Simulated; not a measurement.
## Electronic structure of CH₅FOSn (SMILES [CH3][Sn-]([OH2+])[F]) in real space

```xyz
9

C    -0.0843   -1.5515   -0.5893
F    -1.1267    1.1741   -1.5856
O    -1.4243    0.9006    0.8935
Sn   -2.0398   -0.5497   -0.9678
H     0.7125   -0.7908   -0.6239
H    -0.0732   -2.0575    0.3919
H     0.1272   -2.3114   -1.3600
H    -0.6217    0.5836    1.3353
H    -1.1010    1.4426    0.1285
```

Geometry: B3LYP-D3(BJ)/def2-SVP; core potentials replace the inner electrons of Sn.

All numbers below come from an electronic-structure code, isolated molecule in a Gaussian basis; Kohn-Sham density functional theory, functional PBE0.

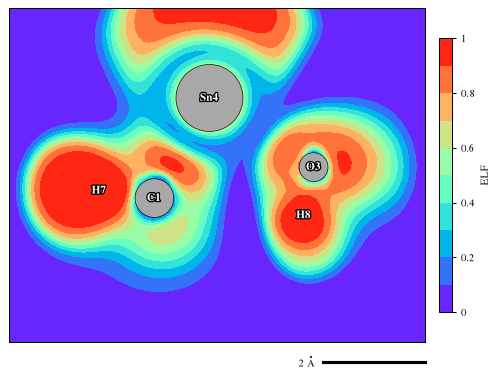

Figure 1. ELF on the plane of atoms C1, Sn4 and O3. Grey discs cover the atomic cores.

Question: Read the bonding off the picture.

Answer: Atoms in the plane: C, O, Sn and H.
C–Sn (2.23 Å): the ELF peaks at about 0.90 in the valence shell of C, 0.7 Å from its nucleus, and drops to about 0.20 between the two atoms.
Sn–O (2.44 Å): the ELF is about 0.15 at the midpoint.
O–H (0.97 Å): the ELF climbs to about 1 towards the hydrogen, as it does in any bond to H: a covalent bond by its length.
C–H (1.10 Å): the ELF climbs to about 1 towards the hydrogen: a covalent bond by its length.
The ELF also peaks beside O3, away from the bonds: lone-pair regions.

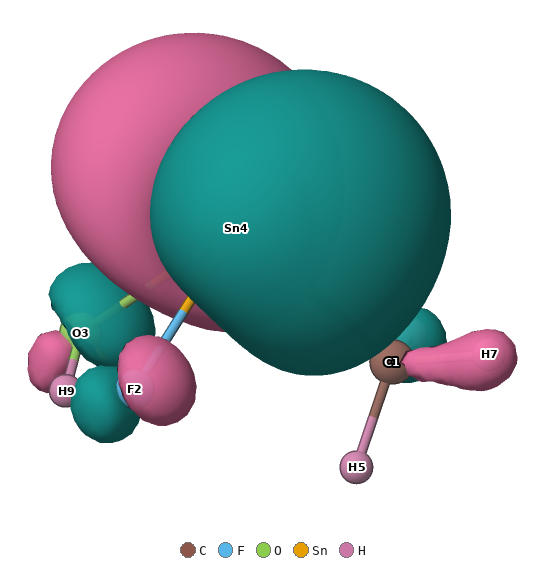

Figure 2. The LUMO at ±0.1 Å⁻³ᐟ² (teal and pink are the two phases), seen from one side.

Question: What is the character of this orbital?

Answer: Its weight (Hirshfeld) is mainly on Sn4 (about 80 %). Its energy is −1.56 eV.

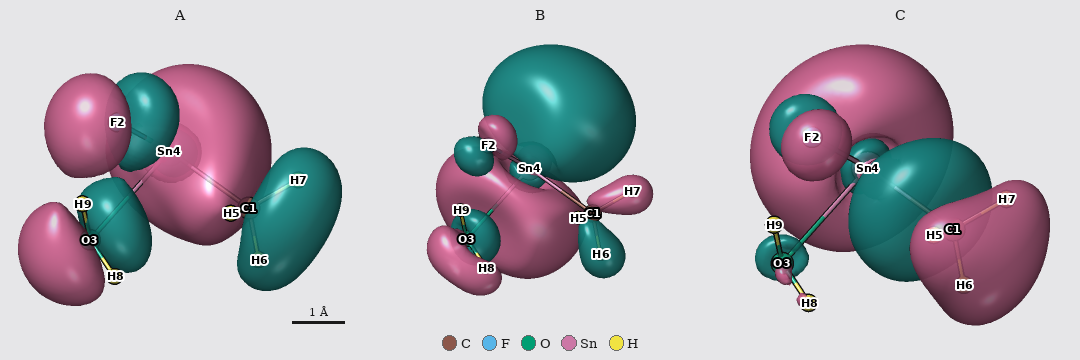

Figure 3. Three frontier orbitals at ±0.06 Å⁻³ᐟ² (teal and pink are the two phases), in no order.

Question: Which picture is the HOMO−1, the HOMO and the LUMO?

Answer: A is the HOMO−1 (−9.43 eV). By Hirshfeld shares it lies mainly on Sn4 (about 30 %), F2 (about 25 %), O3 (about 20 %) and C1 (about 15 %). C is the HOMO (−6.49 eV). It lies mainly on Sn4 (about 55 %) and C1 (about 30 %). B is the LUMO (−1.56 eV). It lies mainly on Sn4 (about 80 %).

Question: What is the HOMO–LUMO gap?

Answer: 4.93 eV between the orbital energies.

The run behind this (9 atoms in its input) needed 30 s (wall time) on one thread of AMD EPYC (Zen 3). The command was `dft run input.yaml --threads 1 --pin off --max-ram 2610MiB --events-out events.jsonl --progress --plain --runs-dir runs`. The host was shared, and the program was a development build.
